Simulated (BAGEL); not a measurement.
# B3LYP/6-31G(d) (density fitting with qzvpp-jkfit, spherical functions) run of C2H3O2S+ (SMILES CS(=O)C#[O+])

What is the energy change on altering one bond length of C2H3O2S+ at B3LYP/6-31G* (density fitting with qzvpp-jkfit, spherical functions)? 

Program for the calculation: BAGEL 1.2.2.

### Step 1. The structure to begin with

C2H3O2S+: 8 atoms, total charge +1, spin state singlet. SMILES: `CS(=O)C#[O+]`. The coordinates come from a GFN2-xTB relaxation.

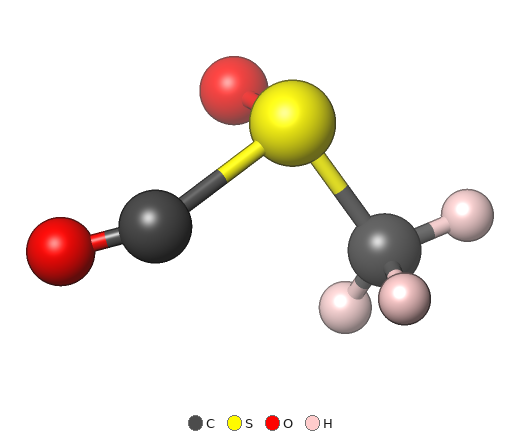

Viewed from a chosen angle; carbon dark grey, sulfur yellow, oxygen red, hydrogen pink.

### Step 2. A single-point energy at B3LYP/6-31G(d) (density fitting with qzvpp-jkfit, spherical functions)

calc.json reads:

```json
{ "bagel" : [

{
  "title" : "molecule",
  "basis" : "6-31gs.json",
  "df_basis" : "qzvpp-jkfit",
  "angstrom" : "true",
  "geometry" : [
    { "atom" : "C", "xyz" : [      -0.696060,      -0.369310,       0.760390 ] },
    { "atom" : "S", "xyz" : [      -0.022100,       1.122190,      -0.009120 ] },
    { "atom" : "O", "xyz" : [       1.322010,       1.267010,       0.446190 ] },
    { "atom" : "C", "xyz" : [       0.549010,       0.109870,      -1.675610 ] },
    { "atom" : "O", "xyz" : [       1.381650,      -0.178210,      -2.355810 ] },
    { "atom" : "H", "xyz" : [      -1.541950,      -0.742470,       0.191410 ] },
    { "atom" : "H", "xyz" : [       0.059710,      -1.138280,       0.895350 ] },
    { "atom" : "H", "xyz" : [      -1.052280,      -0.070780,       1.747190 ] }
  ]
},

{ "title" : "ks", "xc_func" : "b3lyp", "charge" : 1 },

{ "title" : "print", "file" : "orbitals.molden", "orbitals" : "true" }

]}
```

The basis set 6-31G* is read from a file made from the Basis Set Exchange's data (not shown).

Command:

```sh
$ BAGEL_NUM_THREADS=1 BAGEL calc.json > calc.out
```

Output:

```text
* using 1 threads per process

  ===============================================================
  ===============================================================

  *** Geometry ***

  { "atom" : "C", "xyz" : [     -1.315363,     -0.697895,      1.436929 ] },
  { "atom" : "S", "xyz" : [     -0.041763,      2.120632,     -0.017234 ] },
  { "atom" : "O", "xyz" : [      2.498237,      2.394302,      0.843177 ] },
  { "atom" : "C", "xyz" : [      1.037479,      0.207624,     -3.166444 ] },
  { "atom" : "O", "xyz" : [      2.610940,     -0.336768,     -4.451836 ] },
  { "atom" : "H", "xyz" : [     -2.913863,     -1.403065,      0.361712 ] },
  { "atom" : "H", "xyz" : [      0.112836,     -2.151037,      1.691966 ] },
  { "atom" : "H", "xyz" : [     -1.988521,     -0.133755,      3.301711 ] },

  Number of auxiliary basis functions:      486

  Since a DF basis is specified, we compute 2- and 3-index integrals:
    o Being stored without compression. Storage requirement is 0.025 GB

  Number of basis functions:       80
  Number of electrons      :       47

    * METHOD: MOLECULE                             0.24

  *** Kohn-Sham DFT ***

    * Removing 15255 points whose weight is below 1.00e-10
    * Grid points: 103993

  === Nuclear Repulsion ===
   220.3726913305

       - DIIS with orbital gradients will be used.

  === KS iteration (b3lyp / 6-31gs.json) ===
      0       -558.92868998          0.11370234           0.37
      1       -424.28894542          0.23293484           0.29
      2       -542.04948304          0.11656263           0.28
      3       -580.12457974          0.14917632           0.28
      4       -592.86141682          0.15470152           0.28
      5       -589.57781451          0.13712515           0.28
      6       -594.31379039          0.14995682           0.30
      7       -596.88286407          0.14704253           0.35
      8       -537.24014227          0.19011723           0.29
      9       -615.51409293          0.11553926           0.30
     10       -618.05029086          0.08966187           0.30
     11       -610.65690091          0.11850435           0.29
     12       -626.07928487          0.01789166           0.29
     13       -625.08410678          0.04729456           0.30
     14       -626.23024456          0.00501323           0.29
     15       -626.23988112          0.00172239           0.29
     16       -626.24102710          0.00069216           0.30
     17       -626.24128316          0.00012916           0.29
     18       -626.24128157          0.00014314           0.29
     19       -626.24129073          0.00002533           0.31
     20       -626.24129099          0.00001007           0.31
     21       -626.24129103          0.00000496           0.31
     22       -626.24129104          0.00000111           0.29
     23       -626.24129104          0.00000093           0.30
     24       -626.24129104          0.00000028           0.30
     25       -626.24129104          0.00000007           0.30
     26       -626.24129104          0.00000003           0.31
     27       -626.24129104          0.00000001           0.28
     28       -626.24129104          0.00000001           0.30
    * SCF iteration converged.

    * Permanent dipole moment:
           (    1.263552,     0.500673,     0.082887) a.u.

    * METHOD: KS                                   9.21

    * METHOD: PRINT                                0.01

  ===============================================================
```

It took 9.9 s on 1 thread of AMD EPYC 9R45 (Zen 5), shared host; peak memory 0.41 GiB.

### Step 3. The distorted shape at the same level

job.json reads:

```json
{ "bagel" : [

{
  "title" : "molecule",
  "basis" : "6-31gs.json",
  "df_basis" : "qzvpp-jkfit",
  "angstrom" : "true",
  "geometry" : [
    { "atom" : "C", "xyz" : [   -1.362136,   -0.138858,    1.304521 ] },
    { "atom" : "S", "xyz" : [   -0.688176,    1.352642,    0.535011 ] },
    { "atom" : "O", "xyz" : [    0.655934,    1.497462,    0.990321 ] },
    { "atom" : "C", "xyz" : [   -0.117066,    0.340322,   -1.131479 ] },
    { "atom" : "O", "xyz" : [    1.381650,   -0.178210,   -2.355810 ] },
    { "atom" : "H", "xyz" : [   -2.208026,   -0.512018,    0.735541 ] },
    { "atom" : "H", "xyz" : [   -0.606366,   -0.907828,    1.439481 ] },
    { "atom" : "H", "xyz" : [   -1.718356,    0.159672,    2.291321 ] }
  ]
},
{
  "title" : "ks",
  "xc_func" : "b3lyp",
  "charge" : 1
},
{
  "title" : "print",
  "file" : "orbitals.molden",
  "orbitals" : "true"
}

]}
```

The basis set 6-31G* is read from a file made from the Basis Set Exchange's data (not shown).

Command:

```sh
$ BAGEL_NUM_THREADS=1 BAGEL job.json > job.out
```

Output:

```text
* using 1 threads per process

  ===============================================================
  ===============================================================

  *** Geometry ***

  { "atom" : "C", "xyz" : [     -2.574064,     -0.262404,      2.465187 ] },
  { "atom" : "S", "xyz" : [     -1.300464,      2.556123,      1.011024 ] },
  { "atom" : "O", "xyz" : [      1.239536,      2.829793,      1.871435 ] },
  { "atom" : "C", "xyz" : [     -0.221223,      0.643115,     -2.138185 ] },
  { "atom" : "O", "xyz" : [      2.610940,     -0.336768,     -4.451836 ] },
  { "atom" : "H", "xyz" : [     -4.172564,     -0.967574,      1.389971 ] },
  { "atom" : "H", "xyz" : [     -1.145866,     -1.715546,      2.720225 ] },
  { "atom" : "H", "xyz" : [     -3.247222,      0.301736,      4.329969 ] },

  Number of auxiliary basis functions:      486

  Since a DF basis is specified, we compute 2- and 3-index integrals:
    o Being stored without compression. Storage requirement is 0.025 GB

  Number of basis functions:       80
  Number of electrons      :       47

    * METHOD: MOLECULE                             0.18

  *** Kohn-Sham DFT ***

    * Removing 14292 points whose weight is below 1.00e-10
    * Grid points: 104956

  === Nuclear Repulsion ===
   201.7734884885

       - DIIS with orbital gradients will be used.

  === KS iteration (b3lyp / 6-31gs.json) ===
      0       -549.96172315          0.10410281           0.30
      1       -311.67192908          0.16230993           0.28
      2       -490.39870556          0.12664329           0.28
      3       -590.19825444          0.13800011           0.27
      4       -607.63738117          0.11097026           0.28
      5       -609.41683972          0.12358864           0.27
      6       -610.93108646          0.11862908           0.28
      7       -576.80788776          0.15422532           0.29
      8       -589.79126485          0.15143591           0.28
      9       -605.49777053          0.09694162           0.28
[... 67 lines of this table left out ...]
     77       -625.88083024          0.00000017           0.26
     78       -625.88083024          0.00000003           0.27
     79       -625.88083024          0.00000002           0.28
     80       -625.88083024          0.00000001           0.29
    * SCF iteration converged.

    * Permanent dipole moment:
           (    1.687360,     0.243447,    -0.595610) a.u.

    * METHOD: KS                                  23.27

    * METHOD: PRINT                                0.01

  ===============================================================
```

It took 24 s on 1 thread of AMD EPYC 9R45 (Zen 5), shared host; peak memory 0.41 GiB.

### Step 4. What came out

Level: B3LYP/6-31G* (density fitting with qzvpp-jkfit, spherical functions).

```
                                                         quantity          value
                                        first shape: total energy  -626.24129 Eh
                                         first shape: HOMO energy      -14.13 eV
                                         first shape: LUMO energy       -9.61 eV
                                       first shape: HOMO–LUMO gap        4.51 eV
                                    distorted shape: total energy  -625.88083 Eh
                                     distorted shape: HOMO energy      -14.24 eV
                                     distorted shape: LUMO energy      -11.66 eV
                                   distorted shape: HOMO–LUMO gap        2.58 eV
energy change with the C4–O5 bond stretched from 1.113 to 2.003 Å       9.809 eV
```

In words: One bond (distorted shape) is far stretched, which a spin-restricted single reference describes badly; a broken-symmetry solution may lie lower. With the C4–O5 bond stretched from 1.113 to 2.003 Å the energy rises by 9.81 eV (946 kJ/mol). The first shape isn't relaxed at this level, so the change isn't measured from a minimum. A restricted reference can't describe the breaking bond well at this length.
